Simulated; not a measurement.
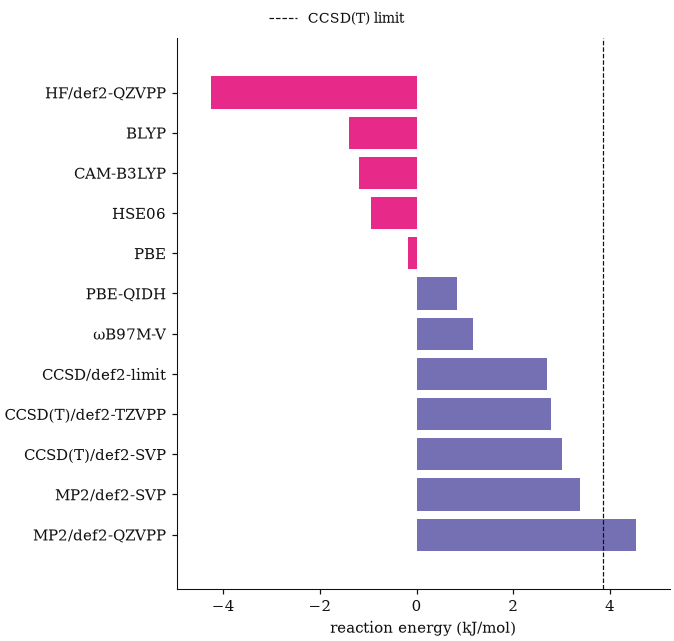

Electronic reaction energy of CH₆FGeN (C[NH][GeH2][F]) + NH₃ (N) → GeNH₄F ([NH2][GeH2][F]) + CH₅N (CN) (SMILES in brackets) at several levels (functionals in def2-TZVPP unless a basis is named), isolated molecules at PBE0-D4 triple-zeta geometries, minima by their frequencies, no zero-point or thermal terms. The line is frozen-core CCSD(T) at the basis limit (MP2 extrapolated from triple and quadruple zeta, plus CCSD(T) less MP2 in a smaller set). PBE-QIDH holds a correlation term that converges slowly with the basis, so part of the distance to the limit is basis error. No dispersion term is added to BLYP, CAM-B3LYP, HSE06, PBE and PBE-QIDH. The distance of CCSD(T)/def2-TZVPP, CCSD(T)/def2-SVP, MP2/def2-SVP and MP2/def2-QZVPP to the limit includes basis error.

### What range do the values span, the line included?

From −4.3 kJ/mol (HF/def2-QZVPP) to 4.5 kJ/mol (MP2/def2-QZVPP).

### What do zero-point energy and temperature add?

Zero-point change 3.2 kJ/mol; at 298.15 K and 1 bar the CCSD(T) limit plus thermal terms gives an enthalpy of reaction of 4.7 and a free energy of 1.3 kJ/mol (harmonic PBE0-D4 modes, ideal gas).

Note: no scalar relativity up to krypton; outer-core shells are correlated without core-valence functions, which makes the correlated values less sure; one conformer of each flexible molecule.
